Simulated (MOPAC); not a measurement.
# C3H6I2 (SMILES CC(I)CI) at MNDO

What is the vertical ionisation energy of C3H6I2 at MNDO? 

The calculation is run with MOPAC 23.2.5.

10 further runs of the same task are left out: 1 that didn't finish, 9 set aside as unsound or not needed.

## 1. The structure to begin with

C3H6I2: 11 atoms, total charge 0, spin state singlet. As SMILES, `CC(I)CI`. Geometry: optimised at MNDO. This is one conformer, not always the lowest.

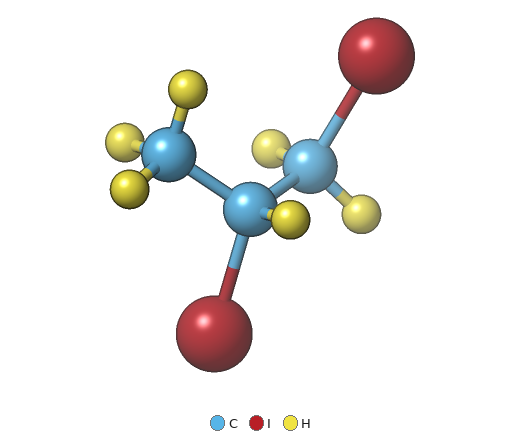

Viewed from a chosen angle; carbon blue, iodine red, hydrogen yellow.

## 2. The harmonic vibrations at MNDO

Contents of input.mop:

```
FORCE THERMO(298,398,100) MNDO AUX(PRECISION=6) THREADS=1
MNDO frequencies

C -1.131609 1 -0.636250 1 0.440625 1
C 0.322134 1 -0.145056 1 0.441284 1
I 1.608629 1 -1.705572 1 0.753895 1
C 0.731655 1 0.642607 1 -0.807596 1
I -0.133655 1 2.464986 1 -1.037121 1
H -1.844253 1 0.211094 1 0.375980 1
H -1.338340 1 -1.317681 1 -0.408753 1
H -1.358805 1 -1.181519 1 1.379249 1
H 0.456707 1 0.514837 1 1.329063 1
H 1.826189 1 0.824552 1 -0.790111 1
H 0.520705 1 0.056400 1 -1.724798 1
```

On the command line:

```console
$ mopac input.mop
```

input.out:

```text
MOPAC v23.2.5
MNDO CALCULATION RESULTS
[...]
           Empirical Formula: C3 H6 I2  =    11 atoms
      MOLECULAR POINT GROUP   :   C1
[...]
 DIPOLE           X         Y         Z       TOTAL
 POINT-CHG.    -0.221    -0.032    -0.029     0.225
 HYBRID        -0.237     0.118     0.054     0.270
 SUM           -0.457     0.086     0.025     0.466
          GRADIENT NORM =   0.10993
[...]
          ZERO POINT ENERGY      55.155 KCAL/MOL
[...]
 FREQUENCY            61.46         C  2 -- C  4         +16.4% (999.0%)      0.0%
[...]
 FREQUENCY           153.44         C  1 -- C  2         +10.5% (188.6%)      0.0%
[...]
 FREQUENCY          3263.45         C  1 -- H  6         +57.8% ( 78.6%)     98.4%
[...]
 FREQUENCY          3271.88         C  1 -- H  7         +58.7% ( 79.1%)     99.0%
[...]
 FREQUENCY          3300.00         C  4 -- H 11         +56.0% ( 74.1%)     97.8%
[...]
 FREQUENCY          3344.57         C  1 -- H  7         +34.5% ( 56.9%)     96.4%
[...]
   TEMP. (K)   PARTITION FUNCTION   H.O.F.    ENTHALPY  HEAT CAPACITY ENTROPY
                                   KCAL/MOL   CAL/MOLE    CAL/K/MOL  CAL/K/MOL
 298.00  VIB.     0.3975D+02                  2401.8286    15.0229    15.3781
         ROT.     0.1118D+07                   888.2803     2.9808    30.6560
         INT.     0.4443D+08                  3290.1089    18.0037    46.0341
         TRA.     0.4921D+28                  1480.4672     4.9680    42.9494
         TOT.                        9.634    4770.5761    22.9717    88.9835
 298.00  VIB.     0.3975D+02                  2401.8286    15.0229    15.3781
         ROT.     0.1118D+07                   888.2803     2.9808    30.6560
[...]
           FORCE CONSTANT IN CARTESIAN COORDINATES (Millidynes/A)
    ATOM   CHEMICAL       X               Y               Z
   NUMBER   SYMBOL  FORCE CONSTANT  FORCE CONSTANT  FORCE CONSTANT
      1       C        8.690584        9.055442        9.163802
      2       C        8.355361        6.456008        8.518631
      3       I        0.744088        3.354252        0.260730
      4       C        8.459970        6.436195        8.407061
      5       I        0.309167        3.910876        0.265983
      6       H        1.506701        5.285343        0.743416
      7       H        1.554343        1.525787        4.490596
      8       H        1.474920        2.229449        3.857272
      9       H        1.316472        1.505669        4.638367
     10       H        5.809547        0.918876        0.753769
[...]
 * JOB ENDED NORMALLY *
[...]
```

Wall time 0.32 s (1 thread of Arm Neoverse N1, shared host).

## 3. The doublet cation: a single-point energy at MNDO

Contents of c3h6i2.mop:

```
1SCF DISP DOUBLET CHARGE=1 UHF MNDO THREADS=1 AUX(PRECISION=6)
job C3H6I2

C -1.131609 1 -0.636250 1 0.440625 1
C 0.322134 1 -0.145056 1 0.441284 1
I 1.608629 1 -1.705572 1 0.753895 1
C 0.731655 1 0.642607 1 -0.807596 1
I -0.133655 1 2.464986 1 -1.037121 1
H -1.844253 1 0.211094 1 0.375980 1
H -1.338340 1 -1.317681 1 -0.408753 1
H -1.358805 1 -1.181519 1 1.379249 1
H 0.456707 1 0.514837 1 1.329063 1
H 1.826189 1 0.824552 1 -0.790111 1
H 0.520705 1 0.056400 1 -1.724798 1
```

On the command line:

```console
$ mopac c3h6i2.mop
```

c3h6i2.out, shortened:

```text
MOPAC v23.2.5
MNDO CALCULATION RESULTS
[...]
           Empirical Formula: C3 H6 I2  =    11 atoms
      MOLECULAR POINT GROUP   :   C1
[...]
     SCF FIELD WAS ACHIEVED
[...]
                              SUM =        245.86569 KCAL/MOL = FINAL HEAT OF FORMATION
          TOTAL ENERGY            =      -1141.47524 EV
          ELECTRONIC ENERGY       =      -3394.11517 EV
          CORE-CORE REPULSION     =       2252.63993 EV
          COSMO AREA              =        154.67 SQUARE ANGSTROMS
          COSMO VOLUME            =        155.46 CUBIC ANGSTROMS
          IONIZATION POTENTIAL    =         14.863956 EV
          ALPHA SOMO LUMO (EV)    =        -14.864 -7.209
          BETA  SOMO LUMO (EV)    =        -14.870 -9.366
          NO. OF ALPHA ELECTRONS  =         16
          NO. OF BETA  ELECTRONS  =         15
          MOLECULAR WEIGHT        =        295.8894         POINT GROUP:  C1
[...]
                             CARTESIAN COORDINATES
   1    C       -1.131609000    -0.636250000     0.440625000
[...]
              NET ATOMIC CHARGES AND DIPOLE CONTRIBUTIONS
  ATOM NO.   TYPE          CHARGE      No. of ELECS.   s-Pop       p-Pop
    1          C          -0.004858        4.0049     1.22627     2.77858
    2          C          -0.055118        4.0551     1.26617     2.78895
    3          I           0.656307        6.3437     1.97326     4.37043
    4          C          -0.207296        4.2073     1.25057     2.95673
    5          I           0.189828        6.8102     1.97121     4.83896
    6          H           0.083787        0.9162     0.91621
    7          H           0.041270        0.9587     0.95873
    8          H           0.042732        0.9573     0.95727
    9          H           0.113925        0.8861     0.88608
   10          H           0.067641        0.9324     0.93236
   11          H           0.071783        0.9282     0.92822
 DIPOLE           X         Y         Z       TOTAL
 POINT-CHG.     0.903    -5.088     2.904     5.928
 HYBRID         0.350    -0.756     0.144     0.845
 SUM            1.253    -5.844     3.048     6.709
[...]
                    (S**2)  =    0.763827
[...]
 * JOB ENDED NORMALLY *
[...]
```

Wall time 0.06 s (1 thread of Arm Neoverse N1, shared host).

## 4. Results

Level: MNDO.

| quantity | value |
| --- | --- |
| run 2, MNDO: heat of formation | 9.6 kcal/mol |
| run 2, MNDO: lowest harmonic wavenumber | 61 cm⁻¹ |
| run 2, MNDO: highest harmonic wavenumber | 3345 cm⁻¹ |
| run 2, MNDO: zero-point energy | 230.8 kJ/mol |
| doublet cation: total energy | -41.94844 Eh |
| doublet cation: HOMO energy (over α and β) | -14.86 eV |
| doublet cation: LUMO energy (over α and β) | -9.37 eV |
| doublet cation: heat of formation | 245.9 kcal/mol |
| doublet cation: ⟨S²⟩ | 0.764 |
| vertical ionisation energy (to the doublet cation) | 10.244 eV |

What this shows: The vertical ionisation energy comes to 10.24 eV (236 kcal/mol). All 27 modes (run 2, MNDO) are real, so the shape is a minimum at this level.
